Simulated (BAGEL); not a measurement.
# B3LYP/def2-SVPD (density fitting with qzvpp-jkfit) run of CH2ClNSi (SMILES N#C[SiH2]Cl)

Aim: the energy change on altering one bond length of CH2ClNSi at B3LYP/def2-SVPD (density fitting with qzvpp-jkfit), from 2 runs. 

Program for the calculation: BAGEL 1.2.2.

4 further runs of the same task are left out: 2 that didn't finish, 2 set aside as unsound or not needed.

## 1. Starting point

CH2ClNSi has 6 atoms, charge 0, and is taken as a singlet. As SMILES, `N#C[SiH2]Cl`. The shape is that of a PBE0-D4/def2-TZVP optimisation.

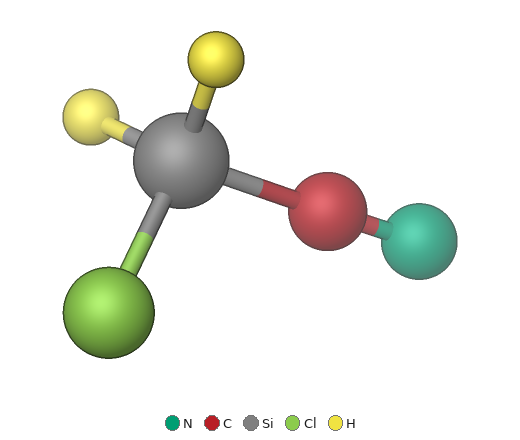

The structure, seen from a chosen angle (nitrogen teal, carbon red, silicon grey, chlorine green, hydrogen yellow).

## 2. A single-point energy at B3LYP/def2-SVPD (density fitting with qzvpp-jkfit)

File input.json:

```json
{ "bagel": [

{
  "title": "molecule",
  "basis": "def2-svpd.json",
  "df_basis": "qzvpp-jkfit",
  "angstrom": "true",
  "geometry": [
    { "atom": "N", "xyz": [    0.718400,   -2.181700,    0.871400 ] },
    { "atom": "C", "xyz": [    0.411500,   -1.147500,    0.468400 ] },
    { "atom": "Si", "xyz": [   -0.052400,    0.521300,   -0.167200 ] },
    { "atom": "Cl", "xyz": [   -1.890800,    0.388400,   -1.028300 ] },
    { "atom": "H", "xyz": [    0.951900,    0.912500,   -1.173900 ] },
    { "atom": "H", "xyz": [   -0.096700,    1.443000,    0.983200 ] }
  ]
},
{ "title": "ks", "xc_func": "b3lyp" },
{ "title": "print", "file": "orbitals.molden", "orbitals": "true" }

]}
```

The basis set def2-SVPD is read from a file made from the Basis Set Exchange's data (not shown).

Started as:

```bash
$ BAGEL_NUM_THREADS=1 BAGEL input.json > input.out
```

The log of the run:

```text
* using 1 threads per process

  ===============================================================
  ===============================================================

  *** Geometry ***

  { "atom" : "N", "xyz" : [      1.357579,     -4.122815,      1.646707 ] },
  { "atom" : "C", "xyz" : [      0.777622,     -2.168461,      0.885148 ] },
  { "atom" : "Si", "xyz" : [     -0.099022,      0.985114,     -0.315962 ] },
  { "atom" : "Cl", "xyz" : [     -3.573094,      0.733970,     -1.943205 ] },
  { "atom" : "H", "xyz" : [      1.798830,      1.724375,     -2.218349 ] },
  { "atom" : "H", "xyz" : [     -0.182737,      2.726875,      1.857979 ] },

  Number of auxiliary basis functions:      444

  Since a DF basis is specified, we compute 2- and 3-index integrals:
    o Being stored without compression. Storage requirement is 0.041 GB

  Number of basis functions:      107
  Number of electrons      :       46

    * METHOD: MOLECULE                             0.18

  *** Kohn-Sham DFT ***

    * Removing 9919 points whose weight is below 1.00e-10
    * Grid points: 79517

  === Nuclear Repulsion ===
   175.8564385032

       - DIIS with orbital gradients will be used.

  === KS iteration (b3lyp / def2-svpd.json) ===
      0       -791.15692613          0.08418923           0.35
      1       -565.26707534          0.25685158           0.34
      2       -677.87945513          0.08974870           0.34
      3       -631.17934307          0.21205530           0.34
      4       -776.57539700          0.15009624           0.35
      5       -791.41554893          0.14354474           0.35
      6       -797.66475911          0.14427765           0.35
      7       -796.38636695          0.13492412           0.35
      8       -774.47429049          0.11677159           0.34
      9       -817.24042187          0.13713069           0.34
     10       -829.31739603          0.09552932           0.33
     11       -843.04183564          0.02695691           0.33
     12       -843.21540619          0.02295129           0.33
     13       -843.36899282          0.01623436           0.34
     14       -843.51578328          0.00350243           0.33
     15       -843.52215261          0.00092759           0.33
     16       -843.52276239          0.00029449           0.33
     17       -843.52281130          0.00006259           0.34
     18       -843.52281337          0.00001675           0.33
     19       -843.52281352          0.00000827           0.34
     20       -843.52281357          0.00000150           0.33
     21       -843.52281358          0.00000022           0.33
     22       -843.52281358          0.00000013           0.33
     23       -843.52281358          0.00000002           0.33
     24       -843.52281358          0.00000001           0.33
    * SCF iteration converged.

    * Permanent dipole moment:
           (   -0.020067,    -1.185984,     0.281368) a.u.

    * METHOD: KS                                   8.74

    * METHOD: PRINT                                0.02

  ===============================================================
```

Run time: 9.3 s. Hardware: 1 thread of Arm Neoverse V2, shared host; peak memory 0.41 GiB.

## 3. The distorted shape

File job.json:

```json
{ "bagel" : [

{
  "title" : "molecule",
  "basis" : "def2-svpd.json",
  "df_basis" : "qzvpp-jkfit",
  "angstrom" : "true",
  "geometry" : [
    { "atom" : "N", "xyz" : [       0.725046,      -2.319972,       0.698819 ] },
    { "atom" : "C", "xyz" : [       0.418146,      -1.285772,       0.295819 ] },
    { "atom" : "Si", "xyz" : [      -0.045754,       0.383028,      -0.339781 ] },
    { "atom" : "Cl", "xyz" : [      -1.884154,       0.250128,      -1.200881 ] },
    { "atom" : "H", "xyz" : [       0.958546,       0.774228,      -1.346481 ] },
    { "atom" : "H", "xyz" : [      -0.096700,       1.443000,       0.983200 ] }
  ]
},

{ "title" : "ks", "xc_func" : "b3lyp" },

{ "title" : "print", "file" : "orbitals.molden", "orbitals" : "true" }

]}
```

The basis set def2-SVPD is read from a file made from the Basis Set Exchange's data (not shown).

Started as:

```bash
$ BAGEL_NUM_THREADS=1 BAGEL job.json > job.out
```

The log of the run:

```text
* using 1 threads per process

  ===============================================================
  ===============================================================

  *** Geometry ***

  { "atom" : "N", "xyz" : [      1.370138,     -4.384112,      1.320577 ] },
  { "atom" : "C", "xyz" : [      0.790181,     -2.429757,      0.559017 ] },
  { "atom" : "Si", "xyz" : [     -0.086463,      0.723818,     -0.642093 ] },
  { "atom" : "Cl", "xyz" : [     -3.560535,      0.472673,     -2.269336 ] },
  { "atom" : "H", "xyz" : [      1.811389,      1.463079,     -2.544480 ] },
  { "atom" : "H", "xyz" : [     -0.182737,      2.726875,      1.857979 ] },

  Number of auxiliary basis functions:      444

  Since a DF basis is specified, we compute 2- and 3-index integrals:
    o Being stored without compression. Storage requirement is 0.041 GB

  Number of basis functions:      107
  Number of electrons      :       46

    * METHOD: MOLECULE                             0.17

  *** Kohn-Sham DFT ***

    * Removing 9747 points whose weight is below 1.00e-10
    * Grid points: 79689

  === Nuclear Repulsion ===
   174.9056599392

       - DIIS with orbital gradients will be used.

  === KS iteration (b3lyp / def2-svpd.json) ===
      0       -802.81608937          0.12005817           0.32
      1       -783.41154114          0.16292554           0.30
      2       -780.46720363          0.12198941           0.30
      3       -821.88632663          0.09480855           0.31
      4       -842.47493978          0.04246928           0.30
      5       -839.97165870          0.06896390           0.31
      6       -843.08456366          0.02219025           0.31
      7       -843.38757387          0.01290294           0.31
      8       -843.47932684          0.00578898           0.30
      9       -843.50842393          0.00172319           0.30
     10       -843.51080549          0.00039262           0.30
     11       -843.51089557          0.00010607           0.30
     12       -843.51090151          0.00002740           0.30
     13       -843.51090198          0.00000469           0.30
     14       -843.51090199          0.00000193           0.30
     15       -843.51090199          0.00000047           0.31
     16       -843.51090199          0.00000025           0.31
     17       -843.51090199          0.00000008           0.31
     18       -843.51090199          0.00000006           0.30
     19       -843.51090199          0.00000002           0.31
     20       -843.51090199          0.00000000           0.31
    * SCF iteration converged.

    * Permanent dipole moment:
           (   -0.008274,    -1.123494,     0.348006) a.u.

    * METHOD: KS                                   6.77

    * METHOD: PRINT                                0.02

  ===============================================================
```

It took 7.2 s on 1 thread of Arm Neoverse V2, shared host; peak memory 0.41 GiB.

## 4. What came out

At B3LYP/def2-SVPD (density fitting with qzvpp-jkfit):

| quantity | value |
| --- | --- |
| first shape: total energy | -843.52281 Eh |
| first shape: dipole moment | 3.10 D |
| first shape: HOMO energy | -9.45 eV |
| first shape: LUMO energy | -1.66 eV |
| first shape: HOMO–LUMO gap | 7.80 eV |
| distorted shape: total energy | -843.51090 Eh |
| distorted shape: dipole moment | 2.99 D |
| distorted shape: HOMO energy | -9.31 eV |
| distorted shape: LUMO energy | -1.69 eV |
| distorted shape: HOMO–LUMO gap | 7.63 eV |
| energy change with the Si3–H6 bond stretched from 1.475 to 1.696 Å | 0.324 eV |

What this shows: With the Si3–H6 bond stretched from 1.475 to 1.696 Å the energy rises by 0.32 eV (7.5 kcal/mol). The first shape isn't relaxed at this level, so the change isn't measured from a minimum.
